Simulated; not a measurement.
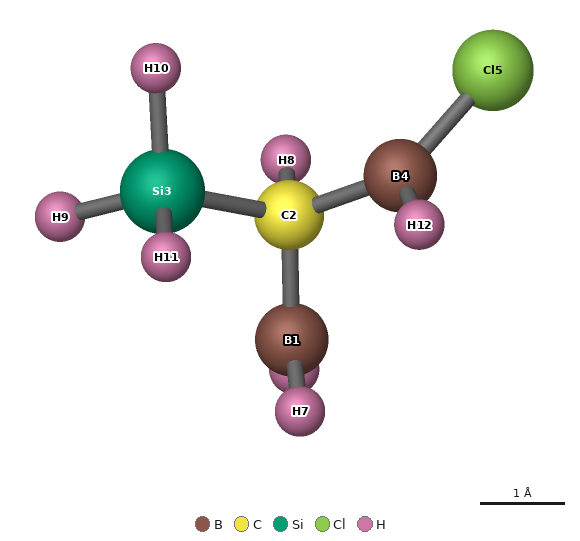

CH$_{7}$B$_{2}$ClSi (coarse preliminary run), before the relaxation. The picture is a ball-and-stick view, seen at a tilt.

The start comes from a force field.

These are results of RKS PBE-D4/def2-SVP, not measurements.

The input:
```yaml
crystal:
  periodic: [false, false, false]
  atoms:
    - {symbol: B, position_ang: [-1.523900, 0.482000, -0.012500]}
    - {symbol: C, position_ang: [-0.018600, 0.406900, 0.265000]}
    - {symbol: Si, position_ang: [0.401200, -1.374500, 0.573500]}
    - {symbol: B, position_ang: [0.883100, 0.963000, -0.984400]}
    - {symbol: Cl, position_ang: [1.981100, 2.356100, -0.796900]}
    - {symbol: H, position_ang: [-2.256500, 1.200700, 0.677800]}
    - {symbol: H, position_ang: [-2.030800, -0.045100, -0.933000]}
    - {symbol: H, position_ang: [0.272900, 1.026100, 1.159400]}
    - {symbol: H, position_ang: [-0.317500, -1.853900, 1.790000]}
    - {symbol: H, position_ang: [1.876300, -1.475000, 0.890900]}
    - {symbol: H, position_ang: [0.097200, -2.190000, -0.572100]}
    - {symbol: H, position_ang: [0.712500, 0.448700, -2.023700]}
basis:
  gaussian: {orbitals: def2-SVP}
hamiltonian: {xc: pbe, dispersion: d4}
relax: {f_tol: 0.03, max_steps: 200}
```

Run as
```bash
dft run in.yaml --threads 4 --pin off --events-out ev --progress --plain --max-ram 10444MiB
```

Question: What does the optimiser find from here?

Answer: After 18 geometry steps the energy has fallen by 0.356 eV. The largest force component goes from 2.3 to 0.018 eV/Å. The forces were under the threshold at step 6 (counted from 0), but the run went on from there. H9 moves most after the best rigid fit: 0.93 Å. Largest moves by element: H 0.93 Å, Cl 0.44 Å, C 0.28 Å, B 0.25 Å, Si 0.13 Å. Near-neighbour distances that change, for instance: C2–B4 1.638 → 1.543 Å, C2–Si3 1.856 → 1.934 Å, Si3–H11 1.439 → 1.497 Å, B1–H7 1.176 → 1.219 Å. Among the angles between lasting bonds that change: B1–C2–Si3 107.4° → 88.3°, B4–C2–H8 106.1° → 116.8°, C2–B4–H12 116.6° → 122.6°. Among other motions, groups turn about C2–Si3 by about 40°. Cost: 29 s on 4 threads of Arm Neoverse V1, with other jobs on the host.

Step by step:

```tsv
step	E − E(0), eV	largest force component, eV/Å
0	0.0000	2.2667
1	-0.1999	1.2507
2	-0.2778	0.7388
3	-0.3233	0.2733
4	-0.3285	0.1415
5	-0.3317	0.0451
6	-0.3336	0.0293
7	-0.3358	0.1259
8	-0.3370	0.1067
9	-0.3392	0.0630
10	-0.3413	0.1096
11	-0.3432	0.1268
12	-0.3457	0.1349
13	-0.3490	0.1142
14	-0.3501	0.1768
15	-0.3524	0.1376
16	-0.3546	0.0722
17	-0.3554	0.0528
18	-0.3560	0.0182
```

Final geometry:

```xyz
12

B    -1.4033    0.4119    0.1961
C     0.1302    0.6429    0.2607
Si    0.3479   -1.2581    0.5435
B     0.8005    0.9722   -1.0900
Cl    2.0687    2.1988   -1.1948
H    -2.1203    0.7241    1.1275
H    -1.8950   -0.1211   -0.7843
H     0.5140    1.1763    1.1515
H    -0.9408   -1.8180    1.1045
H     1.4218   -1.4372    1.5765
H     0.6731   -1.9783   -0.7283
H     0.4802    0.4314   -2.1288
```

The end point in the same view:

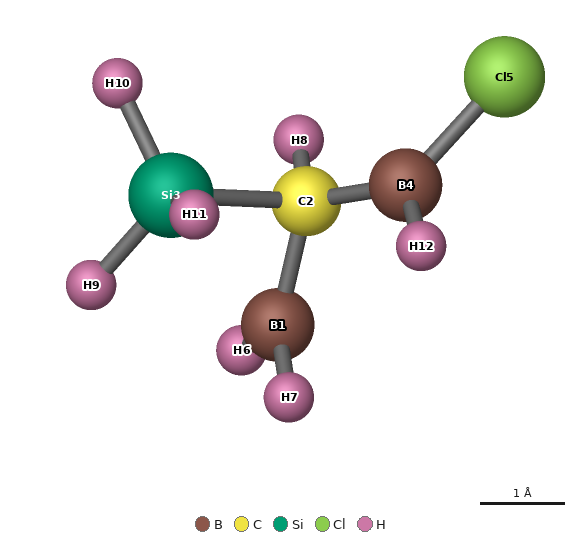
